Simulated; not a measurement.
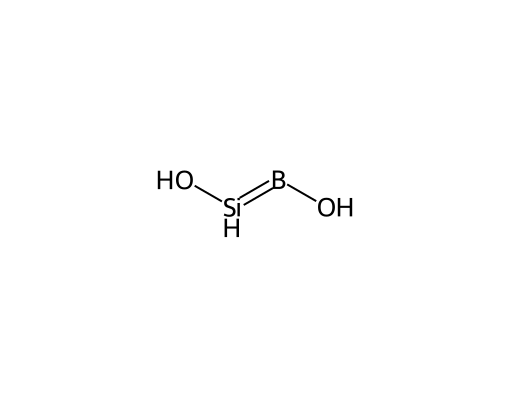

Source: calculation with the program.

Skeletal drawing of a molecule.

> Write the SMILES.

O/B=[SiH]/O

> What is the molecular formula?

BH3O2Si.

> An optimisation with PBE0-D4/def2-TZVP gave a structure of which point group?

C1.

Run time: the PBE0-D4/def2-TZVP relaxation behind this (7 atoms in its input) took 36 s on 2 threads of Intel Xeon Platinum 8559C. The host was shared with other jobs. The program was a development build.
